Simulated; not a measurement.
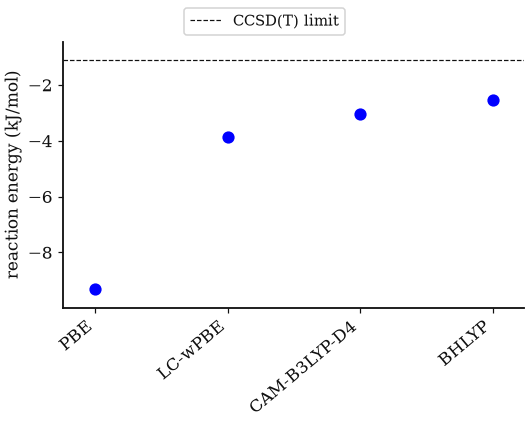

Electronic reaction energy of C₂H₃F₃ (FCC(F)F) + BH₃ (B) → CH₃BF₂ (BC(F)F) + CH₃F (CF) (SMILES in brackets) at several levels (functionals in def2-TZVPP unless a basis is named), isolated molecules at PBE0-D4 triple-zeta geometries, minima by their frequencies, no zero-point or thermal terms. The line is frozen-core CCSD(T) at the basis limit (MP2 extrapolated from triple and quadruple zeta, plus CCSD(T) less MP2 in a smaller set). No dispersion term is added to PBE, LC-wPBE and BHLYP.

Q: What do zero-point energy and temperature add?

A: Zero-point change 3.9 kJ/mol; at 298.15 K and 1 bar the CCSD(T) limit plus thermal terms gives an enthalpy of reaction of 2.3 and a free energy of −3.6 kJ/mol (harmonic PBE0-D4 modes, ideal gas).

Q: Which level comes closest to the line (CCSD(T) limit), and which misses most?

A: Closest BHLYP (−2.5 kJ/mol), against −1.1 kJ/mol; farthest PBE (−9.3 kJ/mol).

Known limits of this run: one conformer of each flexible molecule.
